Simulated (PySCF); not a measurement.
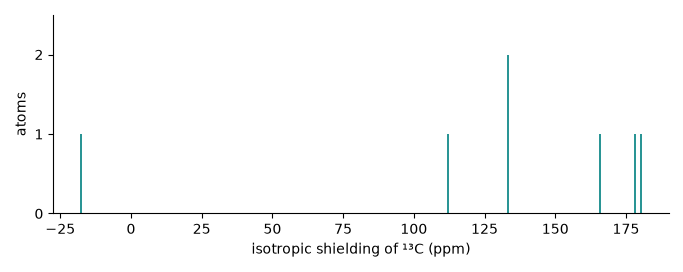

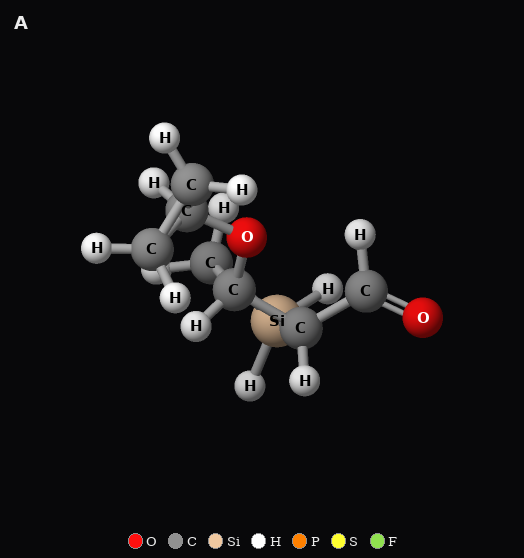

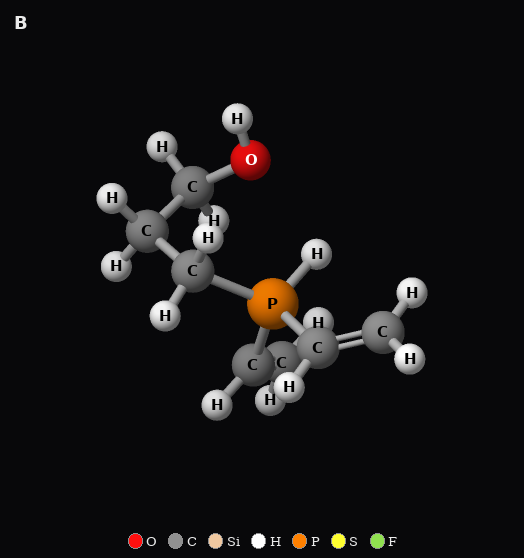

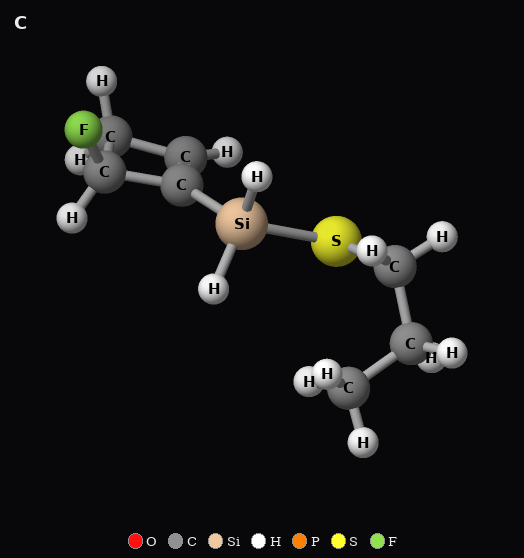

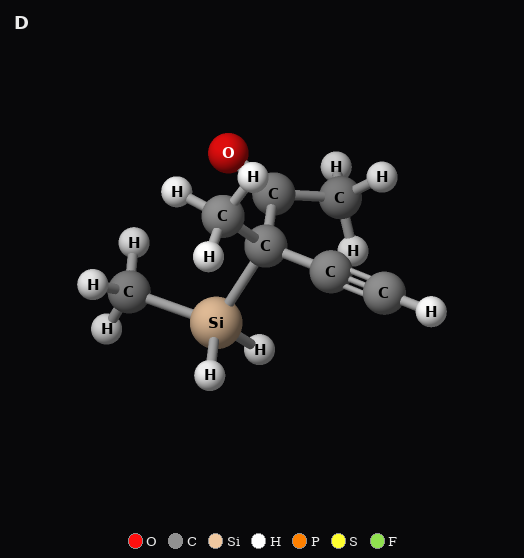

The sticks are computed shieldings of one of the molecules, for one fixed geometry (GFN2-xTB) with near-equal lines merged to their mean. Low shielding means a high chemical shift. Method: GIAO PBE0/pcSseg-1 NMR shielding, non-relativistic, gas phase (PySCF 2.14.0).

### Which molecule gives this pattern?

A, `O=C[C@@H]1[SiH2]C[C@@H]1OC1CC1`. Its 7 C atoms give lines at −17.6, 112.2, 133.3 (2 atoms), 166.0, 178.4, 180.2 ppm.

The geometry is semi-empirical. Around P, Si such bond lengths and angles can be off by a tenth of an ångström or more and by several degrees, and values that hang on the shape move with them.

Run times: 4 timed runs behind this (PBE0/pcSseg-1 NMR shielding; inputs of 21 to 23 atoms) took 52 s to 1.9 min of wall time each, on one thread of Arm Neoverse N1 or Intel Xeon 6975P-C. The hosts were shared with other jobs.
